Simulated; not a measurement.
## Run report: Mg12ClO12, molecular dynamics (part 3 of 5)

The same run, continued: Mg12ClO12 (slab, 25 atoms in the cell); DFT PBE-D3(BJ), scalar-relativistic, plane waves, PAW, PAW set soft_1, spin-polarised; cutoff 420 eV, 2×2×1 k-mesh, Fermi–Dirac smearing of 0.02 eV, collinear spins. The structure derives from an entry of the Crystallography Open Database. The input holds or restrains some coordinates. It belongs to a series of runs on one base structure; here: dynamics from the start.

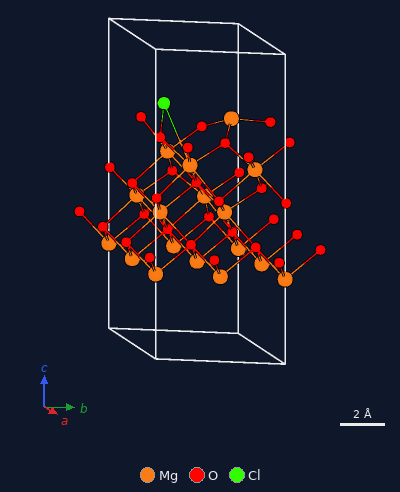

Figure 1. The geometry at step 29 of the log (ball-and-stick view of the cell of the calculation, with the vacuum cut short, seen slightly off an axis; bonded neighbours outside the cell are drawn too).

## Trajectory as extended XYZ, continued
```
25
Lattice="6.0080 0.0000 0.0000 3.0040 5.2031 0.0000 0.0000 0.0000 19.1319" Properties=species:S:1:pos:R:3:forces:R:3 step=8 time_fs=8.0 energy=-30996.38963 temperature=304.9
Mg    0.0000    0.0000    1.0000    0.1108  -0.0661   1.4776
O     4.5060    4.3359    2.2264    0.0354  -0.0774  -1.3317
Mg    1.5020    2.6015    1.0000    0.0084   0.0165   1.6602
O     3.0040    1.7344    2.2264    0.1495  -0.0403  -1.7967
Mg    3.0040    0.0000    1.0000   -0.1126  -0.0874   1.4253
O     7.5100    4.3359    2.2264   -0.0704   0.0129  -1.6542
Mg    4.5060    2.6015    1.0000   -0.0162   0.1295   1.4610
O     6.0080    1.7344    2.2264   -0.1842   0.0386  -1.6351
Mg    5.9420    3.4752    3.6166    0.2594  -0.1382   0.3840
O     7.5585    2.5223    4.5825   -0.7593   1.0015   0.4238
Mg    4.4777    0.8386    3.4986    0.2272   0.3921   0.4936
O     5.9937   -0.0057    4.5766   -1.0224   1.0336   0.6537
Mg    3.0366    3.5401    3.6585    0.0684  -0.9721  -0.3807
O     4.4766    2.5844    4.6969    0.4792  -0.7781  -0.6662
Mg    1.5207    0.8101    3.6408   -0.2395   0.0544  -0.3581
O     6.0162    5.2392    4.6125    1.0802  -0.3294   0.1373
Mg    2.9978    1.7665    5.9397   -0.5190  -0.5883   0.1319
O     4.4479    0.8637    6.9947    0.4807  -0.1051   0.1912
Mg    4.5137    4.3391    7.5099   -0.9440  -0.3632   0.3504
O     6.0185    3.4412    6.9986    1.3575  -0.7116  -0.6260
Mg    6.0361    1.7185    5.9696    0.0430   0.1013   0.1630
O     1.4819    0.9288    7.1090    0.0816   1.2038  -0.7613
Mg    7.5143    4.3215    5.9321   -0.3570  -0.1884   0.2585
O     2.9254    3.3983    6.9631   -0.0742   0.5172   0.3021
Cl    4.5329    0.8910    8.6770   -0.0825  -0.0554  -0.3032
25
Lattice="6.0080 0.0000 0.0000 3.0040 5.2031 0.0000 0.0000 0.0000 19.1319" Properties=species:S:1:pos:R:3:forces:R:3 step=13 time_fs=13.0 energy=-30996.05527 temperature=153.3
Mg    0.0000    0.0000    1.0000    0.1110  -0.0596   1.4333
O     4.5060    4.3359    2.2264    0.0425  -0.1167  -1.3588
Mg    1.5020    2.6015    1.0000    0.0164   0.0148   1.6337
O     3.0040    1.7344    2.2264    0.1939  -0.0511  -1.8205
Mg    3.0040    0.0000    1.0000   -0.1147  -0.0881   1.3525
O     7.5100    4.3359    2.2264   -0.0959  -0.0122  -1.6544
Mg    4.5060    2.6015    1.0000   -0.0284   0.1211   1.4072
O     6.0080    1.7344    2.2264   -0.2486   0.0609  -1.6170
Mg    5.9272    3.4643    3.6006    0.3703  -0.1681   0.5525
O     7.5759    2.4899    4.5693   -0.9652   1.3888   0.5826
Mg    4.4626    0.8253    3.4855    0.3409   0.4974   0.6303
O     6.0072   -0.0147    4.5551   -1.3230   1.4528   0.9647
Mg    3.0345    3.5604    3.6602    0.0712  -1.4630  -0.5420
O     4.4664    2.6062    4.7282    0.6222  -0.9528  -0.9240
Mg    1.5298    0.8023    3.6316   -0.3715   0.0795  -0.4714
O     6.0000    5.2334    4.6048    1.4221  -0.4306   0.2073
Mg    2.9982    1.7745    5.9316   -0.6331  -0.7853   0.1630
O     4.4199    0.8600    6.9929    0.6906  -0.1466   0.2545
Mg    4.5082    4.3375    7.5221   -1.0800  -0.4141   0.3939
O     5.9943    3.4433    6.9855    1.6270  -0.8466  -0.7262
Mg    6.0444    1.7042    5.9803    0.0035   0.1218   0.1426
O     1.4710    0.9260    7.1628    0.0879   1.4104  -0.9607
Mg    7.5132    4.3221    5.9205   -0.4543  -0.2234   0.3183
O     2.9289    3.3942    6.9435   -0.1441   0.6919   0.4218
Cl    4.5495    0.9056    8.6760   -0.1406  -0.0812  -0.3834
25
Lattice="6.0080 0.0000 0.0000 3.0040 5.2031 0.0000 0.0000 0.0000 19.1319" Properties=species:S:1:pos:R:3:forces:R:3 step=17 time_fs=17.0 energy=-30996.00018 temperature=128.3
Mg    0.0000    0.0000    1.0000    0.1057  -0.0568   1.4002
O     4.5060    4.3359    2.2264    0.0355  -0.1362  -1.3484
Mg    1.5020    2.6015    1.0000    0.0216   0.0164   1.6078
O     3.0040    1.7344    2.2264    0.2059  -0.0541  -1.8103
Mg    3.0040    0.0000    1.0000   -0.1112  -0.0888   1.3019
O     7.5100    4.3359    2.2264   -0.0988  -0.0339  -1.6742
Mg    4.5060    2.6015    1.0000   -0.0366   0.1136   1.3651
O     6.0080    1.7344    2.2264   -0.2743   0.0681  -1.6246
Mg    5.9179    3.4544    3.5917    0.4560  -0.1654   0.6566
O     7.5796    2.4787    4.5649   -0.9666   1.4535   0.5916
Mg    4.4530    0.8181    3.4794    0.4252   0.5432   0.6841
O     6.0040   -0.0066    4.5480   -1.3096   1.4087   0.9932
Mg    3.0332    3.5667    3.6579    0.0527  -1.5219  -0.4874
O     4.4648    2.6135    4.7434    0.5964  -0.9690  -1.0446
Mg    1.5345    0.7965    3.6211   -0.4134   0.1128  -0.3912
O     6.0021    5.2242    4.6008    1.3753  -0.3893   0.2072
Mg    2.9940    1.7754    5.9262   -0.6282  -0.8036   0.2113
O     4.4049    0.8555    6.9942    0.7674  -0.1433   0.2354
Mg    4.4963    4.3332    7.5347   -0.7876  -0.3287   0.2647
O     5.9922    3.4362    6.9674    1.3556  -0.6521  -0.5679
Mg    6.0511    1.6936    5.9899   -0.0726   0.0953   0.0281
O     1.4633    0.9388    7.1956    0.1395   1.1651  -0.9758
Mg    7.5091    4.3210    5.9134   -0.4580  -0.2113   0.2919
O     2.9302    3.3983    6.9323   -0.2010   0.6722   0.4392
Cl    4.5621    0.9169    8.6734   -0.1790  -0.0947  -0.3541
25
Lattice="6.0080 0.0000 0.0000 3.0040 5.2031 0.0000 0.0000 0.0000 19.1319" Properties=species:S:1:pos:R:3:forces:R:3 step=21 time_fs=21.0 energy=-30996.11546 temperature=180.7
Mg    0.0000    0.0000    1.0000    0.0945  -0.0557   1.3718
O     4.5060    4.3359    2.2264    0.0180  -0.1442  -1.3122
Mg    1.5020    2.6015    1.0000    0.0242   0.0216   1.5800
O     3.0040    1.7344    2.2264    0.1966  -0.0520  -1.7753
Mg    3.0040    0.0000    1.0000   -0.1015  -0.0907   1.2628
O     7.5100    4.3359    2.2264   -0.0855  -0.0537  -1.7096
Mg    4.5060    2.6015    1.0000   -0.0413   0.1054   1.3276
O     6.0080    1.7344    2.2264   -0.2758   0.0656  -1.6509
Mg    5.9116    3.4434    3.5869    0.5392  -0.1394   0.7298
O     7.5741    2.4813    4.5661   -0.8352   1.2881   0.4947
Mg    4.4460    0.8144    3.4776    0.4982   0.5711   0.6931
O     5.9884    0.0148    4.5504   -1.0674   1.0144   0.8173
Mg    3.0323    3.5634    3.6525    0.0186  -1.2620  -0.2691
O     4.4689    2.6115    4.7486    0.4434  -0.9049  -1.0868
Mg    1.5366    0.7915    3.6081   -0.4005   0.1638  -0.1593
O     6.0172    5.2114    4.5988    1.0450  -0.2421   0.1569
Mg    2.9859    1.7712    5.9222   -0.5497  -0.7016   0.2859
O     4.3972    0.8497    6.9976    0.7560  -0.1036   0.1475
Mg    4.4795    4.3270    7.5489   -0.2690  -0.1429   0.0501
O     6.0029    3.4228    6.9438    0.7947  -0.2811  -0.2394
Mg    6.0573    1.6836    5.9996   -0.1855   0.0329  -0.1620
O     1.4570    0.9626    7.2191    0.2368   0.6709  -0.9015
Mg    7.5022    4.3186    5.9082   -0.3950  -0.1679   0.2070
O     2.9296    3.4087    6.9252   -0.2544   0.5085   0.3826
Cl    4.5740    0.9277    8.6692   -0.2041  -0.1005  -0.2411
25
Lattice="6.0080 0.0000 0.0000 3.0040 5.2031 0.0000 0.0000 0.0000 19.1319" Properties=species:S:1:pos:R:3:forces:R:3 step=25 time_fs=25.0 energy=-30996.26518 temperature=249.1
Mg    0.0000    0.0000    1.0000    0.0801  -0.0546   1.3516
O     4.5060    4.3359    2.2264   -0.0063  -0.1422  -1.2600
Mg    1.5020    2.6015    1.0000    0.0231   0.0277   1.5540
O     3.0040    1.7344    2.2264    0.1683  -0.0468  -1.7231
Mg    3.0040    0.0000    1.0000   -0.0880  -0.0931   1.2404
O     7.5100    4.3359    2.2264   -0.0586  -0.0691  -1.7559
Mg    4.5060    2.6015    1.0000   -0.0413   0.0970   1.3006
O     6.0080    1.7344    2.2264   -0.2554   0.0541  -1.6892
Mg    5.9086    3.4316    3.5868    0.6063  -0.0856   0.7584
O     7.5606    2.4961    4.5720   -0.5942   0.9458   0.3244
Mg    4.4421    0.8143    3.4802    0.5421   0.5908   0.6432
O     5.9625    0.0458    4.5606   -0.6239   0.4254   0.5362
Mg    3.0315    3.5522    3.6455   -0.0279  -0.8379   0.0153
O     4.4771    2.6008    4.7434    0.1880  -0.7793  -1.0501
Mg    1.5362    0.7875    3.5941   -0.3646   0.2221   0.1525
O     6.0423    5.1962    4.5983    0.5079  -0.0317   0.0856
Mg    2.9744    1.7626    5.9200   -0.4134  -0.5160   0.3698
O     4.3967    0.8428    7.0025    0.6689  -0.0349   0.0035
Mg    4.4610    4.3198    7.5634    0.2828   0.1000  -0.1619
O     6.0212    3.4067    6.9180    0.1528   0.1187   0.1698
Mg    6.0623    1.6737    6.0083   -0.3245  -0.0451  -0.3873
O     1.4530    0.9928    7.2339    0.3579   0.1024  -0.7773
Mg    7.4928    4.3151    5.9043   -0.2678  -0.0968   0.0890
O     2.9266    3.4240    6.9218   -0.2978   0.2477   0.2732
Cl    4.5850    0.9381    8.6641   -0.2147  -0.0984  -0.0628
25
Lattice="6.0080 0.0000 0.0000 3.0040 5.2031 0.0000 0.0000 0.0000 19.1319" Properties=species:S:1:pos:R:3:forces:R:3 step=29 time_fs=29.0 energy=-30996.33388 temperature=281.1
Mg    0.0000    0.0000    1.0000    0.0666  -0.0525   1.3430
O     4.5060    4.3359    2.2264   -0.0337  -0.1326  -1.2036
Mg    1.5020    2.6015    1.0000    0.0183   0.0318   1.5336
O     3.0040    1.7344    2.2264    0.1251  -0.0415  -1.6651
Mg    3.0040    0.0000    1.0000   -0.0745  -0.0954   1.2386
O     7.5100    4.3359    2.2264   -0.0229  -0.0785  -1.8048
Mg    4.5060    2.6015    1.0000   -0.0361   0.0901   1.2894
O     6.0080    1.7344    2.2264   -0.2170   0.0350  -1.7300
Mg    5.9095    3.4192    3.5914    0.6351   0.0028   0.7238
O     7.5414    2.5201    4.5810   -0.2774   0.5060   0.1298
Mg    4.4417    0.8179    3.4868    0.5331   0.6007   0.5162
O     5.9307    0.0811    4.5760   -0.0440  -0.1867   0.2637
Mg    3.0306    3.5356    3.6385   -0.0750  -0.4195   0.2592
O     4.4872    2.5826    4.7281   -0.1232  -0.6011  -0.9355
Mg    1.5335    0.7849    3.5811   -0.3306   0.2679   0.4488
O     6.0722    5.1807    4.5986   -0.1245   0.1893   0.0239
Mg    2.9602    1.7508    5.9202   -0.2402  -0.2972   0.4397
O     4.4026    0.8357    7.0074    0.5314   0.0490  -0.1630
Mg    4.4442    4.3133    7.5769    0.7287   0.3347  -0.3209
O     6.0411    3.3917    6.8938   -0.4245   0.4332   0.5674
Mg    6.0653    1.6636    6.0145   -0.4639  -0.0999  -0.5825
O     1.4524    1.0241    7.2413    0.4676  -0.4029  -0.6395
Mg    7.4816    4.3110    5.9009   -0.0916  -0.0054  -0.0250
O     2.9207    3.4417    6.9210   -0.3128  -0.0372   0.1490
Cl    4.5950    0.9482    8.6586   -0.2142  -0.0901   0.1438
25
Lattice="6.0080 0.0000 0.0000 3.0040 5.2031 0.0000 0.0000 0.0000 19.1319" Properties=species:S:1:pos:R:3:forces:R:3 step=34 time_fs=34.0 energy=-30996.27680 temperature=256.2
Mg    0.0000    0.0000    1.0000    0.0554  -0.0499   1.3526
O     4.5060    4.3359    2.2264   -0.0686  -0.1120  -1.1465
Mg    1.5020    2.6015    1.0000    0.0081   0.0334   1.5211
O     3.0040    1.7344    2.2264    0.0565  -0.0373  -1.6058
Mg    3.0040    0.0000    1.0000   -0.0623  -0.0991   1.2685
O     7.5100    4.3359    2.2264    0.0264  -0.0814  -1.8563
Mg    4.5060    2.6015    1.0000   -0.0236   0.0875   1.3031
O     6.0080    1.7344    2.2264   -0.1513   0.0034  -1.7718
Mg    5.9162    3.4038    3.6036    0.5769   0.1678   0.5742
O     7.5140    2.5564    4.5939    0.1587  -0.0749  -0.0772
Mg    4.4459    0.8278    3.4996    0.4236   0.5640   0.2452
O     5.8911    0.1220    4.5986    0.7190  -0.8446   0.0205
Mg    3.0286    3.5113    3.6322   -0.1086  -0.0228   0.4277
O     4.4978    2.5520    4.6965   -0.4973  -0.3039  -0.6879
Mg    1.5272    0.7840    3.5689   -0.2897   0.2795   0.6959
O     6.1073    5.1641    4.5993   -0.8738   0.4228  -0.0234
Mg    2.9404    1.7334    5.9243   -0.0002  -0.0383   0.4797
O     4.4170    0.8274    7.0111    0.3318   0.1547  -0.3246
Mg    4.4298    4.3082    7.5909    1.0383   0.5334  -0.4464
O     6.0599    3.3789    6.8715   -0.9505   0.6246   0.9336
Mg    6.0648    1.6501    6.0171   -0.5795  -0.0669  -0.6808
O     1.4580    1.0576    7.2419    0.5261  -0.8499  -0.4904
Mg    7.4670    4.3059    5.8964    0.1419   0.1146  -0.1048
O     2.9091    3.4631    6.9220   -0.2489  -0.3260   0.0337
Cl    4.6063    0.9602    8.6528   -0.2083  -0.0788   0.3600
25
Lattice="6.0080 0.0000 0.0000 3.0040 5.2031 0.0000 0.0000 0.0000 19.1319" Properties=species:S:1:pos:R:3:forces:R:3 step=38 time_fs=38.0 energy=-30996.18492 temperature=215.4
Mg    0.0000    0.0000    1.0000    0.0525  -0.0513   1.3796
O     4.5060    4.3359    2.2264   -0.0951  -0.0893  -1.1280
Mg    1.5020    2.6015    1.0000   -0.0013   0.0340   1.5247
O     3.0040    1.7344    2.2264   -0.0050  -0.0371  -1.5879
Mg    3.0040    0.0000    1.0000   -0.0585  -0.1048   1.3198
O     7.5100    4.3359    2.2264    0.0631  -0.0769  -1.8834
Mg    4.5060    2.6015    1.0000   -0.0112   0.0938   1.3378
O     6.0080    1.7344    2.2264   -0.0906  -0.0257  -1.7947
Mg    5.9257    3.3927    3.6175    0.4267   0.3360   0.3784
O     7.4935    2.5852    4.6036    0.4800  -0.5034  -0.1731
Mg    4.4523    0.8398    3.5117    0.2704   0.4371  -0.0263
O     5.8665    0.1463    4.6172    1.2150  -1.2461  -0.1093
Mg    3.0264    3.4914    3.6300   -0.1000   0.1961   0.4556
O     4.5012    2.5239    4.6636   -0.7063   0.0025  -0.4122
Mg    1.5200    0.7853    3.5640   -0.2414   0.2403   0.7744
O     6.1266    5.1552    4.5997   -1.3133   0.5525  -0.0424
Mg    2.9245    1.7191    5.9310    0.1985   0.1342   0.4555
O     4.4324    0.8224    7.0108    0.1744   0.2275  -0.3527
Mg    4.4255    4.3079    7.5991    1.0712   0.5912  -0.5148
O     6.0651    3.3752    6.8634   -1.1709   0.6176   1.0563
Mg    6.0603    1.6388    6.0144   -0.5795   0.0711  -0.6008
O     1.4682    1.0755    7.2370    0.4659  -1.0505  -0.4032
Mg    7.4562    4.3026    5.8921    0.2748   0.1880  -0.0914
O     2.8971    3.4770    6.9233   -0.1130  -0.4595   0.0044
Cl    4.6144    0.9694    8.6497   -0.2066  -0.0775   0.4338
25
Lattice="6.0080 0.0000 0.0000 3.0040 5.2031 0.0000 0.0000 0.0000 19.1319" Properties=species:S:1:pos:R:3:forces:R:3 step=42 time_fs=42.0 energy=-30996.12730 temperature=190.0
Mg    0.0000    0.0000    1.0000    0.0550  -0.0576   1.4224
O     4.5060    4.3359    2.2264   -0.1179  -0.0631  -1.1429
Mg    1.5020    2.6015    1.0000   -0.0103   0.0355   1.5410
O     3.0040    1.7344    2.2264   -0.0665  -0.0398  -1.6066
Mg    3.0040    0.0000    1.0000   -0.0607  -0.1135   1.3921
O     7.5100    4.3359    2.2264    0.0921  -0.0680  -1.8954
Mg    4.5060    2.6015    1.0000    0.0009   0.1085   1.3904
O     6.0080    1.7344    2.2264   -0.0296  -0.0541  -1.8064
Mg    5.9379    3.3836    3.6338    0.1817   0.5146   0.1384
O     7.4775    2.6092    4.6117    0.7207  -0.8545  -0.1903
Mg    4.4604    0.8544    3.5236    0.1051   0.1560  -0.2997
O     5.8534    0.1586    4.6348    1.4871  -1.5081  -0.2323
Mg    3.0235    3.4728    3.6307   -0.0619   0.3636   0.4126
O     4.4979    2.4959    4.6266   -0.7743   0.3760  -0.0637
Mg    1.5113    0.7881    3.5639   -0.1707   0.1599   0.7641
O     6.1334    5.1515    4.5996   -1.5248   0.6223  -0.0461
Mg    2.9098    1.7056    5.9406    0.3960   0.2749   0.3719
O     4.4494    0.8196    7.0071    0.0274   0.2804  -0.2654
Mg    4.4278    4.3112    7.6039    0.9321   0.5730  -0.5632
O     6.0591    3.3773    6.8654   -1.1827   0.5103   1.0004
Mg    6.0522    1.6280    6.0079   -0.4786   0.2872  -0.4005
O     1.4827    1.0835    7.2281    0.2954  -1.1284  -0.3339
Mg    7.4471    4.3004    5.8873    0.3139   0.2193  -0.0094
O     2.8841    3.4865    6.9246    0.0794  -0.5063   0.0305
Cl    4.6215    0.9783    8.6486   -0.2090  -0.0882   0.3919
25
Lattice="6.0080 0.0000 0.0000 3.0040 5.2031 0.0000 0.0000 0.0000 19.1319" Properties=species:S:1:pos:R:3:forces:R:3 step=46 time_fs=46.0 energy=-30996.13612 temperature=194.8
Mg    0.0000    0.0000    1.0000    0.0626  -0.0663   1.4715
O     4.5060    4.3359    2.2264   -0.1345  -0.0377  -1.1844
Mg    1.5020    2.6015    1.0000   -0.0189   0.0360   1.5655
O     3.0040    1.7344    2.2264   -0.1216  -0.0444  -1.6547
Mg    3.0040    0.0000    1.0000   -0.0689  -0.1231   1.4736
O     7.5100    4.3359    2.2264    0.1087  -0.0580  -1.8852
Mg    4.5060    2.6015    1.0000    0.0124   0.1282   1.4497
O     6.0080    1.7344    2.2264    0.0244  -0.0760  -1.7961
Mg    5.9512    3.3778    3.6510   -0.1205   0.6755  -0.1218
O     7.4683    2.6251    4.6180    0.8289  -1.0844  -0.1358
Mg    4.4692    0.8700    3.5337   -0.0266  -0.3082  -0.5512
O     5.8544    0.1565    4.6502    1.4660  -1.5857  -0.3752
Mg    3.0202    3.4563    3.6340   -0.0142   0.5081   0.3085
O     4.4872    2.4715    4.5891   -0.6673   0.7882   0.3662
Mg    1.5015    0.7920    3.5686   -0.0793   0.0529   0.6813
O     6.1257    5.1538    4.5991   -1.4701   0.6233  -0.0270
Mg    2.8975    1.6938    5.9525    0.5795   0.3894   0.2350
O     4.4668    0.8195    7.0009   -0.1096   0.3036  -0.0897
Mg    4.4361    4.3182    7.6052    0.6523   0.5104  -0.5721
O     6.0419    3.3844    6.8769   -0.9710   0.3424   0.7751
Mg    6.0411    1.6189    5.9989   -0.2873   0.5230  -0.1397
O     1.5001    1.0806    7.2160    0.0339  -1.0982  -0.2642
Mg    7.4399    4.2996    5.8824    0.2533   0.2009   0.1253
O     2.8718    3.4912    6.9263    0.2809  -0.4901   0.0877
Cl    4.6278    0.9868    8.6491   -0.2130  -0.1099   0.2577
25
Lattice="6.0080 0.0000 0.0000 3.0040 5.2031 0.0000 0.0000 0.0000 19.1319" Properties=species:S:1:pos:R:3:forces:R:3 step=50 time_fs=50.0 energy=-30996.19618 temperature=223.1
Mg    0.0000    0.0000    1.0000    0.0717  -0.0757   1.5194
O     4.5060    4.3359    2.2264   -0.1429  -0.0156  -1.2487
Mg    1.5020    2.6015    1.0000   -0.0283   0.0374   1.5932
O     3.0040    1.7344    2.2264   -0.1636  -0.0512  -1.7240
Mg    3.0040    0.0000    1.0000   -0.0792  -0.1339   1.5532
O     7.5100    4.3359    2.2264    0.1112  -0.0474  -1.8485
Mg    4.5060    2.6015    1.0000    0.0239   0.1489   1.5064
O     6.0080    1.7344    2.2264    0.0643  -0.0903  -1.7599
Mg    5.9638    3.3762    3.6675   -0.4151   0.7882  -0.3605
O     7.4669    2.6306    4.6231    0.7632  -1.1558  -0.0421
Mg    4.4779    0.8836    3.5403   -0.1040  -0.8696  -0.7464
O     5.8694    0.1393    4.6619    1.1583  -1.4484  -0.5100
Mg    3.0168    3.4431    3.6393    0.0219   0.6404   0.1600
O     4.4702    2.4546    4.5550   -0.3918   1.1404   0.8310
Mg    1.4912    0.7961    3.5777    0.0228  -0.0575   0.5429
O     6.1039    5.1621    4.5984   -1.1591   0.5450   0.0180
Mg    2.8889    1.6845    5.9660    0.7323   0.4852   0.0610
O     4.4831    0.8223    6.9939   -0.2373   0.2865   0.1160
Mg    4.4484    4.3284    7.6030    0.2595   0.4302  -0.5148
O     6.0154    3.3947    6.8958   -0.5499   0.1273   0.4208
Mg    6.0282    1.6132    5.9890   -0.0404   0.7103   0.1030
O     1.5178    1.0672    7.2014   -0.2712  -0.9640  -0.1859
Mg    7.4342    4.3001    5.8784    0.1308   0.1409   0.2862
O     2.8622    3.4912    6.9288    0.4366  -0.4340   0.1472
Cl    4.6331    0.9949    8.6507   -0.2137  -0.1373   0.0823
```

Time and hardware: the PBE-D3(BJ) dynamics run behind this (25 atoms in its input) took 29 min of wall time on 4 threads of Arm Neoverse V1, with a peak memory of 1.6 GiB. Command: `dft run input.yaml --threads 4 --pin off --max-ram 10240MiB --backend cpu --events-out ev --progress --plain --runs-dir out`. The host was shared with other jobs. The program was a development build.
